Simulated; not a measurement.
Single-point calculation of AlNH2

The run: single-point calculation of AlNH2. Method and program: PBE/def2-TZVPP, RKS.

The geometry was optimised with wB97X-V/def2-SVP.

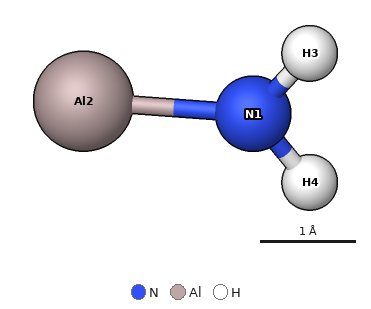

*The structure (ball-and-stick view, seen at a tilt; atoms are numbered from 1 in the order of the input). Sticks mark near contacts.*

## Input file
```yaml
crystal:
  periodic: [false, false, false]
  atoms:
    - {symbol: "N", position_ang: [-0.545255, 0.458035, -0.230166]}
    - {symbol: Al, position_ang: [0.423755, -0.307660, 1.080725]}
    - {symbol: H, position_ang: [-1.302312, 1.129572, -0.101784]}
    - {symbol: H, position_ang: [-0.433188, 0.296153, -1.231075]}
basis:
  gaussian:
    orbitals: def2-TZVPP
hamiltonian:
  xc: {name: PBE}
total_charge: 0
```

Machine: 1 thread of AMD EPYC (Zen 3), 32 GiB of memory available, shared host.

Run as:
```bash
dft run job.yaml --threads 1 --pin off --max-ram 3480MiB --events-out events.jsonl --progress --plain --runs-dir runs
```

## What the program printed
```
Functional definition: PBE
  name "PBE"
  parameter kappa = 0.804
  parameter beta = 0.06672455060314922
  exchange = pbe_x(kappa = kappa, mu = beta*pi^2/3)
  correlation = pbe_c(beta = beta)
542 factors; their error is unknown
mean field evaluation 1: about -8103.5364 eV, gradient 7.7e1 eV
mean field evaluation 2: about -8032.2476 eV, gradient 1.5e2 eV
mean field evaluation 4: about -8114.7996 eV, gradient 8.2e0 eV
mean field evaluation 8: about -8115.0301 eV, gradient 1.7e-1 eV
mean field -8115.03014203 eV, -298.2218571545 hartree, gradient 6.5e-5 eV, S^2 0.000000; 0 other end points of the search recorded, 0 dependent functions left out
reference -8115.03017117 eV, -298.2218582257 hartree; 11, 11 occupied and 90, 90 virtual orbitals, 542 factors
Total energy: -8115.03017117 eV, -298.2218582257 hartree
```

## Key numbers

```csv
quantity,value
outcome,converged
total energy,−298.221858 hartree
basis functions,101
SCF solution under orbital rotations,stable
wall time,1.4 s
peak memory,0.11 GiB
```
